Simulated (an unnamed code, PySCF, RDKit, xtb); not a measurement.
# Isomers of C3H7FOZn, a sample narrowed down, part 2 of 2

Which of a sample of isomers of C3H7FOZn is the most stable in the gas at 298.15 K, and what are its properties? The sample is small against all isomers, and the most stable one of this formula need not be in it. One structure proposed beforehand is put among the starts (marked given), to see whether the search confirms or beats it.

xtb, the unnamed code and PySCF; isolated molecules. The steps go on from the part before.

## Step 11: c324 at CCSD(T)/def2-SVP

input.yaml reads:

```yaml
crystal:
  periodic: [false, false, false]
  atoms:
    - {symbol: C, position_ang: [-1.130816, -0.481310, 0.683211]}
    - {symbol: C, position_ang: [0.176481, -0.304382, -0.015726]}
    - {symbol: C, position_ang: [1.029323, -1.507788, -0.265843]}
    - {symbol: F, position_ang: [-2.124907, 1.861034, -0.742407]}
    - {symbol: O, position_ang: [0.568091, 0.799978, -0.373907]}
    - {symbol: Zn, position_ang: [-0.516304, 2.652168, -0.558718]}
    - {symbol: H, position_ang: [-0.993123, -0.179324, 1.736001]}
    - {symbol: H, position_ang: [-1.480090, -1.521685, 0.670110]}
    - {symbol: H, position_ang: [-1.855484, 0.217964, 0.226525]}
    - {symbol: H, position_ang: [0.394416, 3.888298, -0.473879]}
    - {symbol: H, position_ang: [0.503101, -2.178496, -0.965060]}
    - {symbol: H, position_ang: [1.168259, -2.076134, 0.667157]}
    - {symbol: H, position_ang: [1.998105, -1.216653, -0.688997]}
basis:
  gaussian:
    orbitals: def2-SVP
correlation:
  method: ccsd_t
  frozen_orbitals: {O: 1, C: 1, F: 1, Zn: 5, H: 0}
```

Command:

```sh
$ dft run input.yaml --threads 2 --pin off --max-ram 6090MiB --events-out events.jsonl --progress --plain --runs-dir runs
```

The program printed, cut to the lines that bear on the results:

```text
Warning: RAYON_NUM_THREADS=2 ignored (pool sized by the plan → 2); use --threads N
Functional definition: HF
  name "HF"
[...]
1361 factors; integrals over basis functions are off by at most 1.5e-3 eV
[...]
mean field -56310.03083285 eV, -2069.3554647976 hartree, gradient 1.2e-6 eV, S^2 0.000000; 0 other end points of the search recorded, 0 dependent functions left out
10 core orbitals not correlated: weight in the atoms' cores, before any rotation towards them, 1.000 or more for the frozen orbitals, at most 0.000 for the correlated occupied ones
reference -56310.03083285 eV, -2069.3554647976 hartree; 26, 26 occupied and 100, 100 virtual orbitals, 1361 factors
second order -31.68022728 eV of doubles, -0.00000000 eV of singles
cycle   1  -31.13329638 eV  change    5.5e-1 eV  update   1.5e-1
[...]
cycle  11  -32.23371692 eV  change    2.7e-5 eV  update   1.2e-5
perturbative correction -0.88539693 eV, -0.0325377372 hartree
Total energy: -56343.14994671 eV, -2070.5725697829 hartree
```

Wall time 80 s (2 threads of Arm Neoverse V1, shared host); peak memory 1.2 GiB.

## Step 12: Free energies and the winner

Energies in kcal/mol from c763b; G adds the thermal terms to the CCSD(T)/def2-SVP + MP2/def2-TZVPP - MP2/def2-SVP energy. The columns left of the relaxed level are at the tight-binding geometries.

```tsv
label	SMILES	spin	GFN2-xTB	HF/STO-3G	r2SCAN-D4/def2-SVP	PBE0-D4/def2-SVP	HF/def2-SVP	MP2/def2-SVP	CCSD(T)/def2-SVP + MP2/def2-TZVPP - MP2/def2-SVP	G	share at equilibrium	T1
c763b	CC(C)[O][Zn][F]	singlet	0.0	0.0	0.0	0.0	0.0	0.0	0.0	0.0	99.7 %	0.014
c324	[CH3][C]([CH3])[O][ZnH][F] ‡	singlet	-27.5	116.3	-15.8	2.5	-2.4	3.8	8.0	3.5	0.3 %	0.014
```

‡ marks the bonded skeleton alone, with all bonds drawn single: no Lewis structure was assigned that passes a check against the bond lengths.

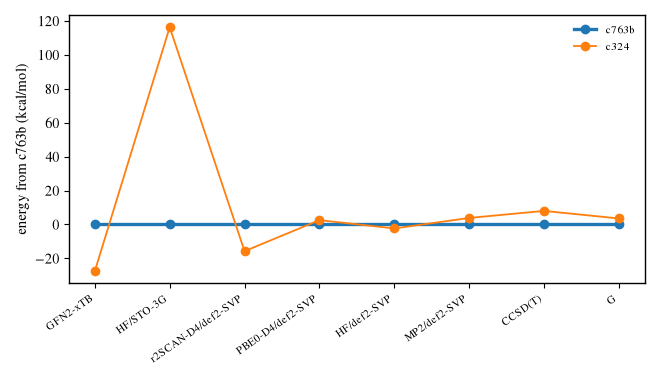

The finalists at each level, measured from c763b.

Lowest found: c763b, `CC(C)[O][Zn][F]`, a singlet. Bond lengths: C1–C2 1.521 Å, C2–C3 1.521 Å, C2–O5 1.400 Å, F4–Zn6 1.736 Å, O5–Zn6 1.772 Å, C1–H7 1.100 Å, C1–H8 1.107 Å, C1–H9 1.101 Å, C2–H10 1.108 Å, C3–H11 1.107 Å, C3–H12 1.101 Å, C3–H13 1.100 Å. Some angles: C1–C2–C3 112.0°, C1–C2–O5 111.3°, C3–C2–O5 111.3°, C2–O5–Zn6 121.0°, F4–Zn6–O5 174.5°, C1–C2–H10 107.9°, C3–C2–H10 107.9°, O5–C2–H10 106.1°, C2–C1–H7 110.2°, C2–C1–H8 110.1°.

```xyz
13

C     0.5259    1.7453    1.9352
C     0.6938    0.3479    1.3580
C     1.0809    0.3813   -0.1126
F     4.9899    0.4362    2.4636
O     1.6068   -0.4043    2.1065
Zn    3.3042    0.0878    2.2390
H     0.2699    1.6878    3.0034
H     1.4714    2.3131    1.8394
H    -0.2573    2.3211    1.4179
H    -0.2796   -0.1754    1.4429
H     2.0359    0.9260   -0.2428
H     0.3258    0.8884   -0.7334
H     1.2174   -0.6415   -0.4936
```

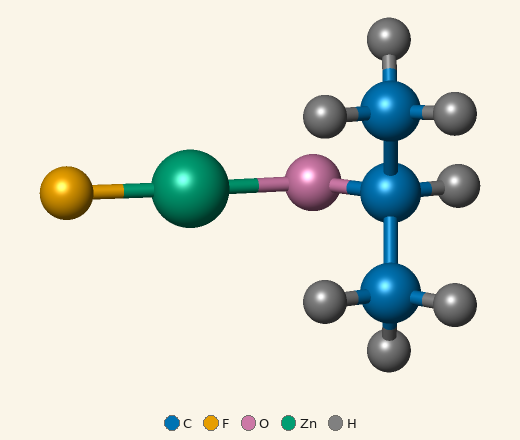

The lowest structure found, seen from a chosen angle (carbon blue, fluorine amber, oxygen pink, zinc teal, hydrogen grey).

## Step 13: Density, orbitals and dipole (PBE0/def2-SVPD)

input.yaml reads:

```yaml
crystal:
  periodic: [false, false, false]
  atoms:
    - symbol: C
      position_ang: [0.525936, 1.745277, 1.935159]
    - symbol: C
      position_ang: [0.693754, 0.347937, 1.358037]
    - symbol: C
      position_ang: [1.080903, 0.381323, -0.112605]
    - symbol: F
      position_ang: [4.989867, 0.436157, 2.463644]
    - symbol: O
      position_ang: [1.606838, -0.404280, 2.106503]
    - symbol: Zn
      position_ang: [3.304232, 0.087843, 2.239016]
    - symbol: H
      position_ang: [0.269858, 1.687756, 3.003352]
    - symbol: H
      position_ang: [1.471433, 2.313060, 1.839394]
    - symbol: H
      position_ang: [-0.257327, 2.321123, 1.417883]
    - symbol: H
      position_ang: [-0.279596, -0.175440, 1.442897]
    - symbol: H
      position_ang: [2.035863, 0.925954, -0.242786]
    - symbol: H
      position_ang: [0.325816, 0.888370, -0.733429]
    - symbol: H
      position_ang: [1.217437, -0.641483, -0.493608]
basis:
  gaussian:
    orbitals: def2-SVPD
hamiltonian:
  xc: {name: PBE0}
output: {forces: true, orbitals: {seedname: orbitals}}
```

Command:

```sh
$ dft run input.yaml --threads 2 --pin off --max-ram 6090MiB --events-out events.jsonl --progress --plain --runs-dir runs
```

The program printed, cut to the lines that bear on the results:

```text
Warning: RAYON_NUM_THREADS=2 ignored (pool sized by the plan → 2); use --threads N
[... 2 set-up lines as earlier in the session ...]
[...]
1756 factors; their error is unknown
[...]
mean field -56382.85541806 eV, -2072.0317189416 hartree, gradient 3.6e-5 eV, S^2 0.000000; 0 other end points of the search recorded, 0 dependent functions left out
[...]
reference -56382.85546097 eV, -2072.0317205187 hartree; 36, 36 occupied and 160, 160 virtual orbitals, 1756 factors
Total energy: -56382.85546097 eV, -2072.0317205187 hartree
Atom 0 at     0.525936     1.745277     1.935159 Å, force     0.033526     0.067226     0.080805 eV/Å
Atom 1 at     0.693754     0.347937     1.358037 Å, force    -0.221875     0.081647    -0.114186 eV/Å
Atom 2 at     1.080903     0.381323    -0.112605 Å, force     0.075434    -0.035296    -0.072517 eV/Å
Atom 3 at     4.989867     0.436157     2.463644 Å, force     0.392301     0.095314     0.043059 eV/Å
Atom 4 at     1.606838    -0.404280     2.106503 Å, force     0.038644    -0.073543     0.059683 eV/Å
Atom 5 at     3.304232     0.087843     2.239016 Å, force    -0.338807    -0.095008    -0.029021 eV/Å
Atom 6 at     0.269858     1.687756     3.003352 Å, force     0.002971     0.000273    -0.058153 eV/Å
Atom 7 at     1.471433     2.313060     1.839394 Å, force    -0.041366    -0.027579    -0.007736 eV/Å
Atom 8 at    -0.257327     2.321123     1.417883 Å, force     0.032356    -0.044554     0.005725 eV/Å
Atom 9 at    -0.279596    -0.175440     1.442897 Å, force     0.071104     0.009826     0.012556 eV/Å
Atom 10 at     2.035863     0.925954    -0.242786 Å, force    -0.046841    -0.014530     0.011694 eV/Å
Atom 11 at     0.325816     0.888370    -0.733429 Å, force     0.020657    -0.016003     0.048870 eV/Å
Atom 12 at     1.217437    -0.641483    -0.493608 Å, force    -0.018105     0.052228     0.019221 eV/Å
Dipole moment:    -0.437901     0.123373    -0.200635 e Å
```

Wall time 9.9 s (2 threads of Arm Neoverse V1, shared host); peak memory 0.66 GiB.

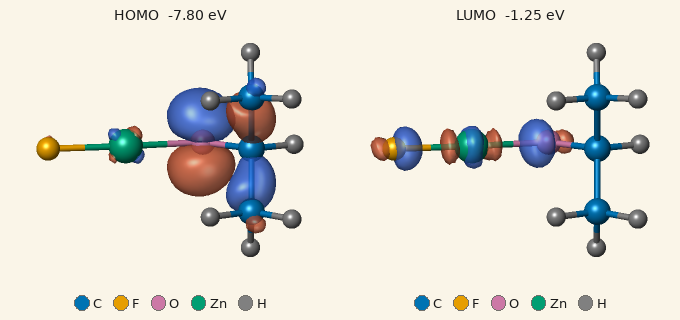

Frontier orbitals of this run, surfaces at ±0.2 Å^-3/2.

## Step 14: Electronic excitations (TD-PBE0/def2-SVPD)

An in-house driver calls PySCF's response routines at TD-PBE0/def2-SVPD; it has no typed input.

The program printed:

```text
coarse grid: 50768 points
cycle   1  E = -2071.8201884428  dE =  5.785e-02  |g| = 1.081e+00  |ddm| = 4.599e+00
cycle   2  E = -2071.1790787752  dE =  6.411e-01  |g| = 2.146e+00  |ddm| = 4.193e+00
cycle   3  E = -2072.0217390762  dE = -8.427e-01  |g| = 2.198e-01  |ddm| = 2.870e+00
cycle   4  E = -2072.0296485713  dE = -7.909e-03  |g| = 1.084e-01  |ddm| = 3.506e-01
cycle   5  E = -2072.0314822661  dE = -1.834e-03  |g| = 3.522e-02  |ddm| = 1.277e-01
cycle   6  E = -2072.0317127960  dE = -2.305e-04  |g| = 5.692e-03  |ddm| = 3.479e-02
cycle   7  E = -2072.0317173763  dE = -4.580e-06  |g| = 2.615e-03  |ddm| = 8.606e-03
final grid: 107080 points
cycle   8  E = -2072.0317368577  dE =  9.349e-07  |g| = 3.799e-03  |ddm| = 1.165e-02
cycle   9  E = -2072.0317342894  dE =  2.568e-06  |g| = 5.753e-03  |ddm| = 1.116e-02
cycle  10  E = -2072.0317389153  dE = -4.626e-06  |g| = 3.975e-04  |ddm| = 6.832e-03
cycle  11  E = -2072.0317389459  dE = -3.053e-08  |g| = 6.424e-05  |ddm| = 3.959e-04
cycle  12  E = -2072.0317389467  dE = -8.022e-10  |g| = 6.504e-06  |ddm| = 7.028e-05
converged SCF energy = -2072.0317389467

Static polarisability (au): isotropic 62.350, principal 54.932 58.824 73.294

Singlet excitations
state   eV       nm        f      main configurations
  1   5.0218    246.9   0.00930   H->L 0.98
  2   5.7873    214.2   0.06416   H-1->L 0.92
  3   6.4772    191.4   0.00133   H->L+1 0.98
  4   6.8545    180.9   0.03269   H->L+2 0.73, H-1->L+1 0.23
  5   7.1564    173.2   0.03170   H-1->L+1 0.70, H->L+2 0.18
  6   7.1712    172.9   0.01238   H-1->L+2 0.97
  7   7.3949    167.7   0.02992   H-4->L 0.59, H-3->L 0.33
  8   7.4196    167.1   0.03715   H-5->L 0.75, H-2->L 0.19

Triplet excitations (Tamm-Dancoff, eV): 4.6939 5.1077 6.3828
```

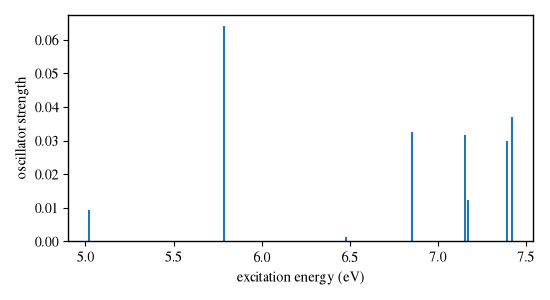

Vertical excitations as sticks.

The roots found:

```tsv
excited state	energy (eV)	strength
1	5.022	0.0093
2	5.787	0.0642
3	6.477	0.0013
4	6.854	0.0327
5	7.156	0.0317
6	7.171	0.0124
7	7.395	0.0299
8	7.420	0.0372
```

## Step 15: NMR shieldings (GIAO PBE0/pcSseg-1)

An in-house driver calls PySCF's response routines at GIAO PBE0/pcSseg-1; it has no typed input.

The program printed:

```text
coarse grid: 50768 points
cycle   1  E = -2071.9868131931  dE =  8.758e-02  |g| = 1.410e+00  |ddm| = 3.247e+00
cycle   2  E = -2071.2516188347  dE =  7.352e-01  |g| = 2.788e+00  |ddm| = 2.572e+00
cycle   3  E = -2072.2369515577  dE = -9.853e-01  |g| = 1.844e-01  |ddm| = 1.878e+00
cycle   4  E = -2072.2398202705  dE = -2.869e-03  |g| = 1.519e-01  |ddm| = 2.412e-01
cycle   5  E = -2072.2438668051  dE = -4.047e-03  |g| = 3.209e-02  |ddm| = 1.134e-01
cycle   6  E = -2072.2440402120  dE = -1.734e-04  |g| = 5.102e-03  |ddm| = 2.129e-02
cycle   7  E = -2072.2440443796  dE = -4.168e-06  |g| = 1.812e-03  |ddm| = 3.851e-03
final grid: 107080 points
cycle   8  E = -2072.2440647370  dE =  4.719e-07  |g| = 2.684e-03  |ddm| = 2.660e-03
cycle   9  E = -2072.2440633666  dE =  1.370e-06  |g| = 4.195e-03  |ddm| = 3.602e-03
cycle  10  E = -2072.2440656791  dE = -2.312e-06  |g| = 1.583e-04  |ddm| = 2.211e-03
cycle  11  E = -2072.2440656833  dE = -4.194e-09  |g| = 4.038e-05  |ddm| = 1.252e-04
cycle  12  E = -2072.2440656835  dE = -2.829e-10  |g| = 6.193e-06  |ddm| = 3.357e-05
converged SCF energy = -2072.2440656835

GIAO shielding tensors (ppm)
atom      isotropic    diamagn.    paramagn.     s11        s22        s33       span
  0 C      149.070     247.042     -97.972    123.047    140.774    183.391     60.344
  1 C      117.215     240.933    -123.719     93.878    100.365    157.401     63.523
  2 C      149.073     248.945     -99.873    123.055    140.779    183.384     60.330
  3 F      426.941     467.645     -40.703    387.457    403.068    490.298    102.840
  4 O      243.774     387.413    -143.639    212.625    234.007    284.692     72.067
  5 Zn    1718.850    2521.036    -802.186   1306.360   1340.889   2509.300   1202.940
  6 H       29.521      27.906       1.615     26.262     26.855     35.446      9.185
  7 H       31.077      29.527       1.550     28.725     30.866     33.640      4.915
  8 H       29.849      29.152       0.697     25.828     26.883     36.837     11.009
  9 H       27.243      30.481      -3.238     23.689     25.419     32.622      8.933
 10 H       31.077      31.308      -0.231     28.724     30.867     33.640      4.916
 11 H       29.849      31.453      -1.603     25.828     26.884     36.837     11.009
 12 H       29.520      30.897      -1.376     26.261     26.854     35.446      9.185
```

Isotropic shieldings, averaged over atoms that the bond graph makes equivalent (absolute, not shifts):

```tsv
atoms	shielding (ppm)
C1, C3	149.1
C2	117.2
F4	426.9
O5	243.8
Zn6	1718.8
H7, H8, H9, H11, H12, H13	30.15
H10	27.24
```

## Step 16: The cation at the same geometry (PBE0/def2-SVPD)

input.yaml reads:

```yaml
crystal:
  periodic: [false, false, false]
  atoms:
    - {symbol: C, position_ang: [0.525936, 1.745277, 1.935159]}
    - {symbol: C, position_ang: [0.693754, 0.347937, 1.358037]}
    - {symbol: C, position_ang: [1.080903, 0.381323, -0.112605]}
    - {symbol: F, position_ang: [4.989867, 0.436157, 2.463644]}
    - {symbol: O, position_ang: [1.606838, -0.404280, 2.106503]}
    - {symbol: Zn, position_ang: [3.304232, 0.087843, 2.239016]}
    - {symbol: H, position_ang: [0.269858, 1.687756, 3.003352]}
    - {symbol: H, position_ang: [1.471433, 2.313060, 1.839394]}
    - {symbol: H, position_ang: [-0.257327, 2.321123, 1.417883]}
    - {symbol: H, position_ang: [-0.279596, -0.175440, 1.442897]}
    - {symbol: H, position_ang: [2.035863, 0.925954, -0.242786]}
    - {symbol: H, position_ang: [0.325816, 0.888370, -0.733429]}
    - {symbol: H, position_ang: [1.217437, -0.641483, -0.493608]}
basis:
  gaussian: {orbitals: def2-SVPD}
total_charge: 1
magnetization: {spin_polarized: true, initial_magnetization: 1}
hamiltonian: {xc: {name: PBE0}}
```

Command:

```sh
$ dft run input.yaml --threads 2 --pin off --max-ram 6090MiB --events-out events.jsonl --progress --plain --runs-dir runs
```

The program printed:

```text
Warning: RAYON_NUM_THREADS=2 ignored (pool sized by the plan → 2); use --threads N
[... 2 set-up lines as earlier in the session ...]
  parameter a = 0.25
  parameter kappa = 0.804
  parameter beta = 0.06672455060314922
  exchange = (1 - a)*pbe_x(kappa = kappa, mu = beta*pi^2/3) + a*exact_x
  correlation = pbe_c(beta = beta)
1756 factors; their error is unknown
mean field evaluation 1: about -56337.5379 eV, gradient 9.5e1 eV
mean field evaluation 2: about -56207.1448 eV, gradient 1.9e2 eV
mean field evaluation 4: about -56364.9899 eV, gradient 4.5e1 eV
mean field evaluation 8: about -56372.8614 eV, gradient 1.1e0 eV
mean field evaluation 16: about -56373.0223 eV, gradient 1.8e-3 eV
mean field evaluation 32: about -56373.0223 eV, gradient 1.9e-5 eV
mean field -56373.02227826 eV, -2071.6703577192 hartree, gradient 1.8e-5 eV, S^2 0.755049; 2 other end points of the search recorded, 0 dependent functions left out
reference -56373.02232120 eV, -2071.6703592973 hartree; 36, 35 occupied and 160, 161 virtual orbitals, 1756 factors
Total energy: -56373.02232120 eV, -2071.6703592973 hartree
```

Run time: 26 s. Hardware: 2 threads of Arm Neoverse V1, shared host; peak memory 0.9 GiB.

Difference from the parent: 9.83 eV.

## Step 17: The anion at the same geometry (PBE0/def2-SVPD)

input.yaml, as its differences from that of step 16:

```diff
@@ -17,5 +17,11 @@
 basis:
-  gaussian: {orbitals: def2-SVPD}
-total_charge: 1
-magnetization: {spin_polarized: true, initial_magnetization: 1}
-hamiltonian: {xc: {name: PBE0}}
+  gaussian:
+    orbitals: def2-SVPD
+total_charge: -1
+magnetization:
+  spin_polarized: true
+  initial_magnetization: 1
+hamiltonian:
+  xc: pbe0
+scf:
+  lower_state_search: "off"
```

Command:

```sh
$ dft run input.yaml --threads 2 --pin off --max-ram 6090MiB --events-out events.jsonl --progress --plain --runs-dir runs
```

The program printed, cut to the lines that bear on the results:

```text
Warning: RAYON_NUM_THREADS=2 ignored (pool sized by the plan → 2); use --threads N
[... 2 set-up lines as earlier in the session ...]
[...]
1756 factors; their error is unknown
[...]
mean field -56382.55134287 eV, -2072.0205443846 hartree, gradient 9.1e-6 eV, S^2 0.751009; 0 other end points of the search recorded, 0 dependent functions left out
reference -56382.55138604 eV, -2072.0205459709 hartree; 37, 36 occupied and 159, 160 virtual orbitals, 1756 factors
Total energy: -56382.55138604 eV, -2072.0205459709 hartree
Checks for a lower state left out: stability, starts, cluster_reference, orbital_swaps, neighbouring_geometries, increment
```

Run time: 9.6 s. Hardware: 2 threads of Arm Neoverse V1, shared host; peak memory 0.76 GiB.

Parent less the species with the added electron: -0.30 eV. In this basis the extra electron isn't bound at this geometry, so the number hangs on the basis; a diffuse state bound by the dipole can't be described by it.

## Step 18: The triplet at the same geometry (PBE0/def2-SVPD)

input.yaml, as its differences from that of step 17:

```diff
@@ -17,11 +17,4 @@
 basis:
-  gaussian:
-    orbitals: def2-SVPD
-total_charge: -1
-magnetization:
-  spin_polarized: true
-  initial_magnetization: 1
-hamiltonian:
-  xc: pbe0
-scf:
-  lower_state_search: "off"
+  gaussian: {orbitals: def2-SVPD}
+magnetization: {spin_polarized: true, initial_magnetization: 2}
+hamiltonian: {xc: {name: PBE0}}
```

Command:

```sh
$ dft run input.yaml --threads 2 --pin off --max-ram 6090MiB --events-out events.jsonl --progress --plain --runs-dir runs
```

The program printed, cut to the lines that bear on the results:

```text
Warning: RAYON_NUM_THREADS=2 ignored (pool sized by the plan → 2); use --threads N
[... 7 set-up lines as earlier in the session ...]
1756 factors; their error is unknown
mean field evaluation 1: about -56358.4036 eV, gradient 7.2e1 eV
mean field evaluation 2: about -56312.4029 eV, gradient 1.3e2 eV
mean field evaluation 4: about -56376.0370 eV, gradient 2.1e1 eV
mean field evaluation 8: about -56377.7825 eV, gradient 6.2e-1 eV
mean field evaluation 16: about -56377.9406 eV, gradient 6.1e-3 eV
mean field evaluation 32: about -56377.9406 eV, gradient 6.3e-5 eV
mean field -56377.94060032 eV, -2071.8511027211 hartree, gradient 1.4e-5 eV, S^2 2.005179; 2 other end points of the search recorded, 0 dependent functions left out
reference -56377.94064572 eV, -2071.8511043895 hartree; 37, 35 occupied and 159, 161 virtual orbitals, 1756 factors
Total energy: -56377.94064572 eV, -2071.8511043895 hartree
```

Run time: 41 s. Hardware: 2 threads of Arm Neoverse V1, shared host; peak memory 1.3 GiB.

It lies 4.91 eV above the singlet.

## Step 19: What came out

What follows sums up all 2 parts.

| quantity | value |
| --- | --- |
| lowest structure found | CC(C)[O][Zn][F], singlet |
| next finalist | [CH3][C]([CH3])[O][ZnH][F] ‡, singlet, 3.5 kcal/mol higher in G |
| share at equilibrium, among the finalists | 99.7 % |
| funnel | 10 starts, 5 minima at GFN2-xTB from these starts (6 with those found later), 6 screening runs, 3 relaxed, 2 ranked |
| dipole moment (PBE0/def2-SVPD) | 2.39 D |
| HOMO energy (PBE0/def2-SVPD) | -7.80 eV |
| LUMO energy (PBE0/def2-SVPD) | -1.25 eV |
| HOMO–LUMO gap (PBE0/def2-SVPD) | 6.55 eV |
| lowest excitation (TD-PBE0/def2-SVPD) | 5.02 eV (f = 0.009) |
| strongest of the states computed, same level | 5.79 eV (f = 0.064) |
| lowest triplet excitation, same level, Tamm-Dancoff | 4.69 eV |
| vertical ionisation energy | 9.83 eV |
| vertical electron affinity | -0.30 eV (unbound: the value depends on the basis) |
| vertical triplet less singlet | +4.91 eV |

**Reading.** The search ends on `CC(C)[O][Zn][F]`. Among the finalists first place is clear (3.5 kcal/mol); structures outside the list aren't covered. PBE0-D4/def2-SVP and MP2/def2-SVP already put its bonding pattern lowest among the structures in one piece; GFN2-xTB, r2SCAN-D4/def2-SVP and HF/def2-SVP favour the singlet [CH3][C]([CH3])[O][ZnH][F] ‡; HF/STO-3G favours the triplet CC(C)[O][Zn][F] (c778, not a finalist). The structure proposed beforehand is the winner. Lowest found is not proven lowest: the search is finite, and each finalist counts with one conformer. Only 1 drawn pattern was tried, so whole families of isomers are missing, and the result ranks this sample alone.

‡ marks the bonded skeleton alone, with all bonds drawn single: no Lewis structure was assigned that passes a check against the bond lengths.
